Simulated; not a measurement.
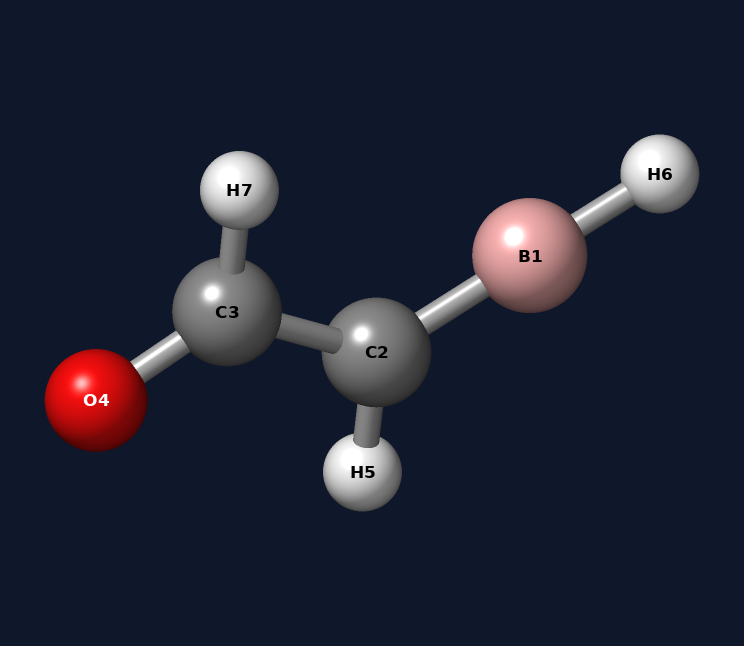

Atoms carry their numbers in the input. The geometry was computed by an optimisation with PBE0-D4/def2-TZVP. No frequency run is at hand to confirm it as a minimum.

### How are the neighbours of atom 2 arranged?

C2 has 3 neighbours (B1 at 1.39, C3 at 1.46, H5 at 1.09 Å); the arrangement is trigonal planar.

### How are the neighbours of atom 3 arranged?

C3 has 3 neighbours (C2 at 1.46, O4 at 1.21, H7 at 1.11 Å); the arrangement is trigonal planar.

### How are the neighbours of atom 1 arranged?

B1 has 2 neighbours (C2 at 1.39, H6 at 1.17 Å); the arrangement is linear.

### What is the dihedral angle B1–C2–C3–O4?

180° in size, that is anti.

The PBE0-D4/def2-TZVP run behind this (7 atoms in its input) needed 19 s on 2 threads of Arm Neoverse V2. The host was shared with other jobs. The program was a development build.
